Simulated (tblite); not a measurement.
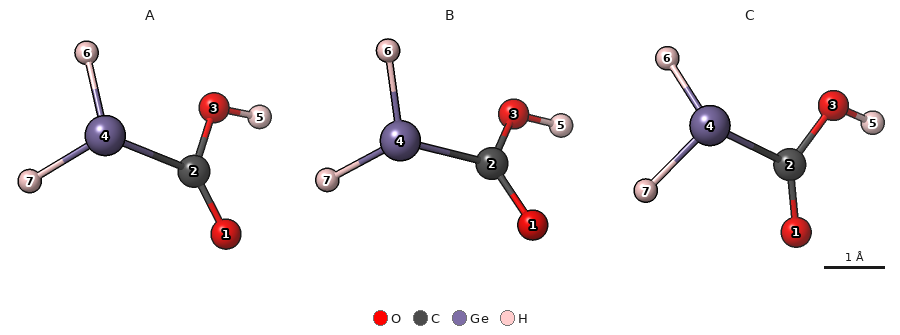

3 geometries from one relaxation of CH$_{3}$GeO$_{2}$ (multiplicity 2), in shuffled order. Style: ball-and-stick. Shown at a tilt.

Theory: tblite 0.8.0, GFN2-xTB geometry optimisation, gas phase. 

Put them in the order of the run, from the start to the converged end.

Answer. B, A, C. They are steps 0, 43, 75, at +15.7 kcal/mol, +0.79 kcal/mol relative to the last. The energy falls by 15.7 kcal/mol in 75 geometry steps. The largest move after the best rigid fit is that of O1, 0.97 Å. By element the largest moves are O 0.97 Å, H 0.82 Å, Ge 0.33 Å, C 0.17 Å. Some distances before and after: C2–Ge4 1.913 → 2.016 Å, O1–C2 1.274 → 1.198 Å, C2–O3 1.387 → 1.323 Å, O3–H5 1.002 → 0.975 Å. Bond angles that change, for instance: O3–C2–Ge4 120.5° → 110.7°, H6–Ge4–H7 109.8° → 100.6°, C2–O3–H5 121.5° → 112.5°. Among other motions, groups turn about C2–Ge4 by about 75°. The run took 0.19 s on 1 thread of Arm Neoverse V2, on a shared host.
